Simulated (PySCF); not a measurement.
C₅H₁₁NSi₂

```yaml
atoms:
  - { symbol: Si, position_ang: [-2.8909, 0.9751, -0.3760] }
  - { symbol: C, position_ang: [-2.0130, -0.3459, 0.6830] }
  - { symbol: C, position_ang: [-0.5831, -0.4667, 0.2921] }
  - { symbol: C, position_ang: [-0.0731, -1.2275, -0.7950] }
  - { symbol: C, position_ang: [1.2732, -1.0406, -0.8223] }
  - { symbol: N, position_ang: [1.6412, -0.1971, 0.1928] }
  - { symbol: Si, position_ang: [3.2465, 0.4139, 0.4923] }
  - { symbol: C, position_ang: [0.4914, 0.1501, 0.8611] }
  - { symbol: H, position_ang: [-4.2977, 1.0511, 0.0286] }
  - { symbol: H, position_ang: [-2.8068, 0.6117, -1.7910] }
  - { symbol: H, position_ang: [-2.2448, 2.2712, -0.1632] }
  - { symbol: H, position_ang: [-2.0822, -0.0798, 1.7389] }
  - { symbol: H, position_ang: [-2.5087, -1.3097, 0.5558] }
  - { symbol: H, position_ang: [-0.6505, -1.8426, -1.4579] }
  - { symbol: H, position_ang: [2.0130, -1.4452, -1.4850] }
  - { symbol: H, position_ang: [3.5084, 1.5503, -0.3960] }
  - { symbol: H, position_ang: [4.1672, -0.6882, 0.2205] }
  - { symbol: H, position_ang: [3.2656, 0.8223, 1.8942] }
  - { symbol: H, position_ang: [0.5344, 0.8069, 1.7080] }
```

Geometry: GFN2-xTB.

Computed with PySCF, PBE0/pcSseg-1, SCF density, gas phase, non-relativistic.

> What will maps of the electron density and electron localisation function show?

C–C (1.36 Å): ρ is about 2.2 e/Å³ halfway; the ELF peaks at about 0.95 between the atoms: localised, covalent bonding.
C–N (1.37 Å): the density is about 2.2 e/Å³ at the midpoint; the ELF peaks at about 0.90 between the atoms; a covalent bond.
Si–N (1.74 Å): ρ at the midpoint is about 1.1 e/Å³; the ELF peaks at about 0.95 between the atoms; a polar covalent bond.
C–H (1.07 Å): ρ is about 2.1 e/Å³ halfway; the ELF climbs to about 1 towards the hydrogen, as it does in any bond to H (a covalent bond by its length).

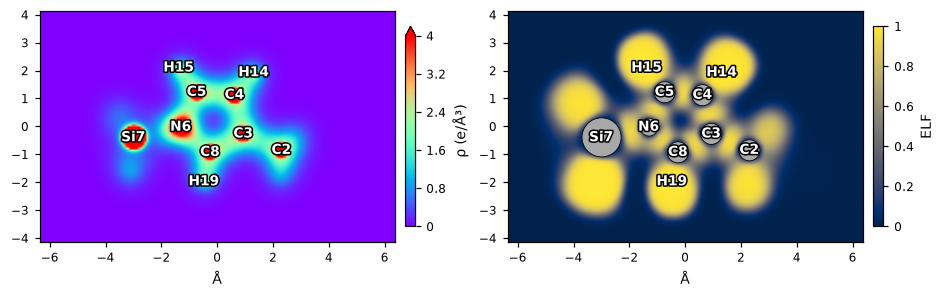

Computed electron density and electron localisation function on the plane of atoms N6, C8 and H19, in this order. Grey discs cover the atomic cores in the ELF map. 

The PBE0/pcSseg-1 NMR shielding run behind this (19 atoms in its input) took 42 s (wall time) on one thread of Arm Neoverse V2, with a peak memory of 0.82 GiB. The host was shared, so the time is rough.
